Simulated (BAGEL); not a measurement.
# CH5BFN (SMILES CB(N)F) at HF/cc-pVDZ (density fitting with qzvpp-jkfit)

Aim: the vertical singlet–triplet gap of CH5BFN at HF/cc-pVDZ (density fitting with qzvpp-jkfit), from 2 runs. 

The results are computed with BAGEL 1.2.2.

30 further runs of the same task are left out: 30 set aside as unsound or not needed.

## Step 1: The system as given

CH5BFN has 9 atoms, charge 0, and is taken as a singlet. As SMILES, `CB(N)F`. The shape is that of a PBE0-D4/def2-TZVP optimisation.

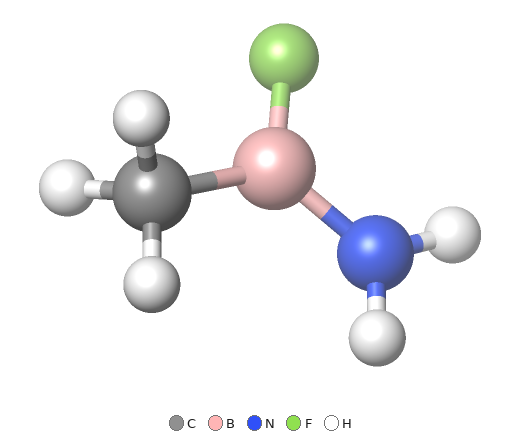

Viewed from a chosen angle; carbon grey, boron pink, nitrogen blue, fluorine green, hydrogen white.

## Step 2: A single-point energy at HF/cc-pVDZ (density fitting with qzvpp-jkfit)

File input.json:

```json
{ "bagel" : [

{
  "title" : "molecule",
  "basis" : "cc-pvdz.json",
  "df_basis" : "qzvpp-jkfit",
  "angstrom" : "true",
  "geometry" : [
    { "atom" : "C", "xyz" : [      -0.428400,       0.964700,      -0.539000 ] },
    { "atom" : "B", "xyz" : [       0.098200,      -0.482300,      -0.251400 ] },
    { "atom" : "N", "xyz" : [       0.546200,      -0.928100,       0.993800 ] },
    { "atom" : "F", "xyz" : [       0.128500,      -1.370900,      -1.263800 ] },
    { "atom" : "H", "xyz" : [       0.176600,       1.438400,      -1.318100 ] },
    { "atom" : "H", "xyz" : [      -0.424000,       1.616300,       0.336600 ] },
    { "atom" : "H", "xyz" : [      -1.450400,       0.924300,      -0.928000 ] },
    { "atom" : "H", "xyz" : [       0.878700,      -1.865200,       1.143700 ] },
    { "atom" : "H", "xyz" : [       0.563100,      -0.343500,       1.809000 ] }
  ]
},

{
  "title" : "hf"
},

{
  "title" : "print",
  "file" : "orbitals.molden",
  "orbitals" : "true"
}

]}
```

The basis set cc-pVDZ is read from a file made from the Basis Set Exchange's data (not shown).

Launch:

```console
$ BAGEL_NUM_THREADS=1 BAGEL input.json > input.out
```

Log:

```text
* using 1 threads per process

  ===============================================================
  ===============================================================

  *** Geometry ***

  { "atom" : "C", "xyz" : [     -0.809559,      1.823019,     -1.018562 ] },
  { "atom" : "B", "xyz" : [      0.185571,     -0.911415,     -0.475077 ] },
  { "atom" : "N", "xyz" : [      1.032168,     -1.753855,      1.878010 ] },
  { "atom" : "F", "xyz" : [      0.242830,     -2.590626,     -2.388236 ] },
  { "atom" : "H", "xyz" : [      0.333726,      2.718182,     -2.490848 ] },
  { "atom" : "H", "xyz" : [     -0.801244,      3.054364,      0.636082 ] },
  { "atom" : "H", "xyz" : [     -2.740859,      1.746674,     -1.753666 ] },
  { "atom" : "H", "xyz" : [      1.660502,     -3.524717,      2.161280 ] },
  { "atom" : "H", "xyz" : [      1.064105,     -0.649121,      3.418515 ] },

  Number of auxiliary basis functions:      394

  Since a DF basis is specified, we compute 2- and 3-index integrals:
    o Being stored without compression. Storage requirement is 0.021 GB

  Number of basis functions:       81
  Number of electrons      :       32

    * METHOD: MOLECULE                             0.15

  *** RHF ***

  === Nuclear Repulsion ===
   113.1100331568

      * DIIS with orbital gradients will be used.

  === RHF iteration (cc-pvdz.json) ===
      0       -219.21847842          0.01944861           0.04
      1       -219.42907997          0.01004161           0.04
      2       -219.48632956          0.00163538           0.04
      3       -219.48797102          0.00054830           0.04
      4       -219.48812649          0.00008664           0.04
      5       -219.48813216          0.00002865           0.03
      6       -219.48813278          0.00001323           0.03
      7       -219.48813292          0.00000210           0.03
      8       -219.48813292          0.00000088           0.03
      9       -219.48813292          0.00000026           0.04
     10       -219.48813292          0.00000008           0.03
     11       -219.48813292          0.00000003           0.03
     12       -219.48813292          0.00000001           0.03
    * SCF iteration converged.

    * Permanent dipole moment:
           (   -0.142878,    -0.233866,    -0.876129) a.u.

    * METHOD: HF                                   0.58

    * METHOD: PRINT                                0.01

  ===============================================================
```

Wall time 1.5 s (1 thread of Intel Xeon Platinum 8488C (Sapphire Rapids), shared host); peak memory 0.092 GiB.

## Step 3: The triplet, same level

File calc.json:

```json
{ "bagel": [

{
  "title": "molecule",
  "basis": "cc-pvdz.json",
  "df_basis": "qzvpp-jkfit",
  "angstrom": true,
  "geometry": [
    { "atom": "C", "xyz": [      -0.428400,       0.964700,      -0.539000 ] },
    { "atom": "B", "xyz": [       0.098200,      -0.482300,      -0.251400 ] },
    { "atom": "N", "xyz": [       0.546200,      -0.928100,       0.993800 ] },
    { "atom": "F", "xyz": [       0.128500,      -1.370900,      -1.263800 ] },
    { "atom": "H", "xyz": [       0.176600,       1.438400,      -1.318100 ] },
    { "atom": "H", "xyz": [      -0.424000,       1.616300,       0.336600 ] },
    { "atom": "H", "xyz": [      -1.450400,       0.924300,      -0.928000 ] },
    { "atom": "H", "xyz": [       0.878700,      -1.865200,       1.143700 ] },
    { "atom": "H", "xyz": [       0.563100,      -0.343500,       1.809000 ] }
  ]
},

{
  "title": "uhf",
  "nopen": 2
},

{
  "title": "print",
  "file": "orbitals.molden",
  "orbitals": true
}

]}
```

The basis set cc-pVDZ is read from a file made from the Basis Set Exchange's data (not shown).

Launch:

```console
$ BAGEL_NUM_THREADS=1 BAGEL calc.json > calc.out
```

Log:

```text
* using 1 threads per process

  ===============================================================
  ===============================================================

  *** Geometry ***

  { "atom" : "C", "xyz" : [     -0.809559,      1.823019,     -1.018562 ] },
  { "atom" : "B", "xyz" : [      0.185571,     -0.911415,     -0.475077 ] },
  { "atom" : "N", "xyz" : [      1.032168,     -1.753855,      1.878010 ] },
  { "atom" : "F", "xyz" : [      0.242830,     -2.590626,     -2.388236 ] },
  { "atom" : "H", "xyz" : [      0.333726,      2.718182,     -2.490848 ] },
  { "atom" : "H", "xyz" : [     -0.801244,      3.054364,      0.636082 ] },
  { "atom" : "H", "xyz" : [     -2.740859,      1.746674,     -1.753666 ] },
  { "atom" : "H", "xyz" : [      1.660502,     -3.524717,      2.161280 ] },
  { "atom" : "H", "xyz" : [      1.064105,     -0.649121,      3.418515 ] },

  Number of auxiliary basis functions:      394

  Since a DF basis is specified, we compute 2- and 3-index integrals:
    o Being stored without compression. Storage requirement is 0.021 GB

  Number of basis functions:       81
  Number of electrons      :       32

    * METHOD: MOLECULE                             0.15

  *** Open-shell HF ***

  === Nuclear Repulsion ===
   113.1100331568

      * DIIS with orbital gradients will be used.

  === UHF iteration (cc-pvdz.json) ===
      0       -218.95940004          0.03006848           0.07
      1       -219.15941007          0.01674175           0.07
      2       -219.20436688          0.00841268           0.07
      3       -219.22069046          0.00217642           0.07
      4       -219.22358329          0.00083221           0.07
      5       -219.22421291          0.00026733           0.07
      6       -219.22436760          0.00009688           0.07
      7       -219.22438811          0.00004585           0.07
      8       -219.22439132          0.00003633           0.07
      9       -219.22439461          0.00002907           0.07
     10       -219.22439827          0.00001929           0.07
     11       -219.22440047          0.00000706           0.07
     12       -219.22440060          0.00000268           0.07
     13       -219.22440063          0.00000146           0.07
     14       -219.22440063          0.00000046           0.07
     15       -219.22440064          0.00000025           0.07
     16       -219.22440064          0.00000015           0.07
     17       -219.22440064          0.00000011           0.07
     18       -219.22440064          0.00000006           0.07
     19       -219.22440064          0.00000003           0.07
     20       -219.22440064          0.00000002           0.07
     21       -219.22440064          0.00000001           0.07
     22       -219.22440064          0.00000001           0.07
     23       -219.22440064          0.00000001           0.07
    * SCF iteration converged.

    * S^2 (UHF) is 2.0072

    * Permanent dipole moment:
           (    0.263971,    -0.302839,     0.683719) a.u.

    * METHOD: UHF                                  1.83

    * METHOD: PRINT                                0.01

  ===============================================================
```

Run time: 2.8 s. Hardware: 1 thread of Intel Xeon Platinum 8488C (Sapphire Rapids), shared host; peak memory 0.091 GiB.

## Step 4: Outcome

Level: HF/cc-pVDZ (density fitting with qzvpp-jkfit).

| quantity | value |
| --- | --- |
| singlet: total energy | -219.48813 Eh |
| singlet: dipole moment | 2.33 D |
| singlet: HOMO energy | -11.67 eV |
| singlet: LUMO energy | 4.87 eV |
| singlet: HOMO–LUMO gap | 16.54 eV |
| triplet: total energy | -219.22440 Eh |
| triplet: dipole moment | 2.02 D |
| triplet: ⟨S²⟩ | 2.007 |
| vertical energy of the triplet above the singlet | 7.177 eV |

In words: At this shape the triplet lies 7.18 eV (692 kJ/mol) above the singlet.
